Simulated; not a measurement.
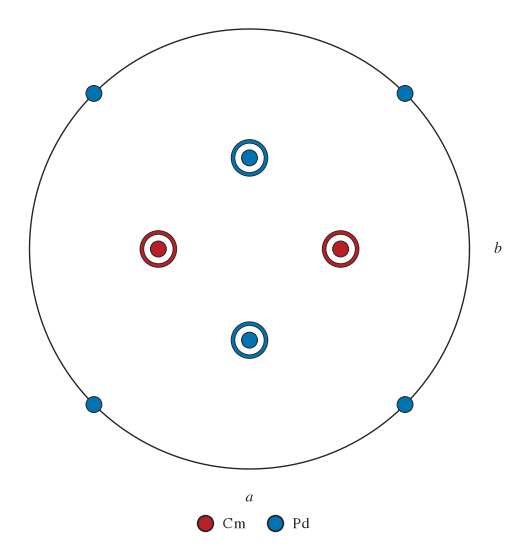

Crystal: CmPd3, coordinates from a relaxation at fixed volume with DFT PBE+U, scalar-relativistic, plane waves, PAW. Directions from one palladium atom at (0, 1/2, 1/2) to its bonded neighbours, in stereographic projection down c (filled: above the plane of the page or in it, open: below). The drawing is computed from the coordinates (standard cell, symmetry found to 0.002 Å).

Neighbours are counted up to 3.42 Å for Cm, 3.39 Å for Pd.

```yaml
crystal:
  lattice:
    - [4.31811, 0.00000, 0.00000]
    - [0.00000, 4.31811, 0.00000]
    - [0.00000, 0.00000, 4.31811]
  atoms:
    - { symbol: Cm, position: [0.00000, 0.00000, 0.00000] }
    - { symbol: Pd, position: [0.00000, 0.50000, 0.50000] }
    - { symbol: Pd, position: [0.50000, 0.50000, 0.00000] }
    - { symbol: Pd, position: [0.50000, 0.00000, 0.50000] }
```

Q: How many neighbours are there, and at what angles?

A: 12: 4 Cm at 3.05 Å, 8 Pd at 3.05 Å. Angles between bonds: 60° (24×), 90° (12×), 120° (24×), 180° (6×).

Q: What is the site's symmetry in the crystal?

A: Point group 4/mmm (D4h), order 16: one fourfold axis, four twofold axes, five mirror planes, an inversion centre. In No. 221, Pm-3m this is Wyckoff position 3c.
